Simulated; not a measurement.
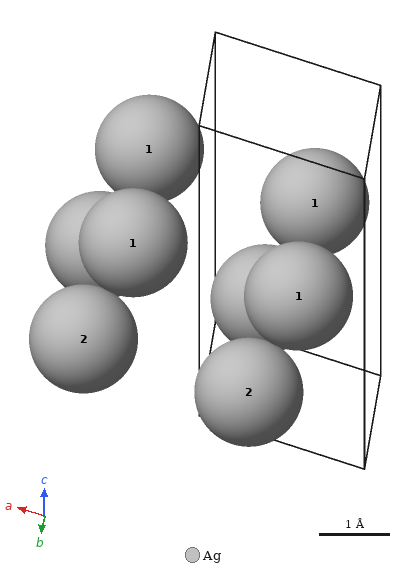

Crystalline Ag (built on the hcp type), before the relaxation. The picture is a spheres-only view of the cell of the calculation, repeated 2 × 2 × 1 with one cell outlined, seen from a free direction.

Level of theory: DFT PBE, scalar-relativistic, plane waves, PAW.

Input file:
```yaml
crystal:
  lattice:
    - [2.8918669462, 0.0, 0.0]
    - [-1.4459334731, 2.5044302398, 0.0]
    - [0.0, 0.0, 4.7233826788]
  atoms:
    - { symbol: Ag, position: [0.3333333333, 0.6666666667, 0.75] }
    - { symbol: Ag, position: [0.6666666667, 0.3333333333, 0.25] }
basis:
  ecutwfc: 420
  ecutrho_ratio: 4
kpoints:
  mp_grid: { grid: [16, 16, 10] }
hamiltonian:
  xc: pbe
scf:
  occupations: { method: gaussian, width: 0.05 }
output:
  forces: true
  stress: true
  eigenvalues: true
relax:
  f_tol: 0.01
  max_steps: 60
  cell: { stress_tol: 0.04 }
```

Predict the outcome.

Over 5 accepted moves (7 points after the start) the energy falls by 11.1 meV per atom. All forces vanish by symmetry, so only the cell relaxes. Pressure: 4.67 GPa at the start and 0.00 GPa at the end. At 2 points the geometry stayed and the basis and grid were re-selected for the new cell (energy shift of 0.3 meV per atom at most each time). The atoms keep their places relative to the cell (all moves are under 0.005 Å). The volume changes by +4.7 %, with a = b 2.892 → 2.937 Å (+1.6 %), c 4.723 → 4.792 Å (+1.5 %). Near-neighbour distances that change, for instance: Ag1–Ag1 2.892 → 2.937 Å. The space group stays P6_3/mmc (No. 194).

The structure at the end:

```
CELL_PARAMETERS angstrom
2.93734 0.00000 0.00000
-1.46867 2.54381 0.00000
0.00000 0.00000 4.79224
ATOMIC_POSITIONS crystal
Ag 0.33333 0.66667 0.75000
Ag 0.66667 0.33333 0.25000
```

The end point in the same view:

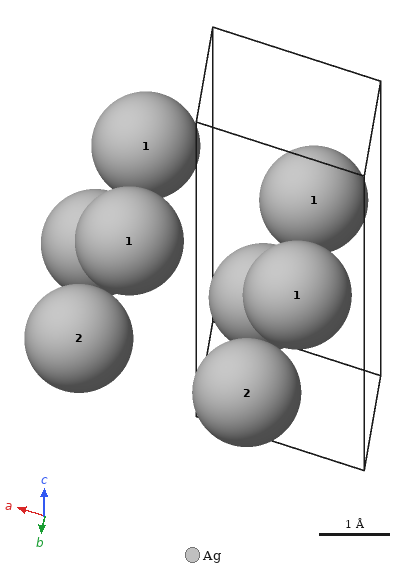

Cost: the PBE cell relaxation behind this (2 atoms in its input) took 16 s on 2 threads (processor not recorded). The program was a development build.
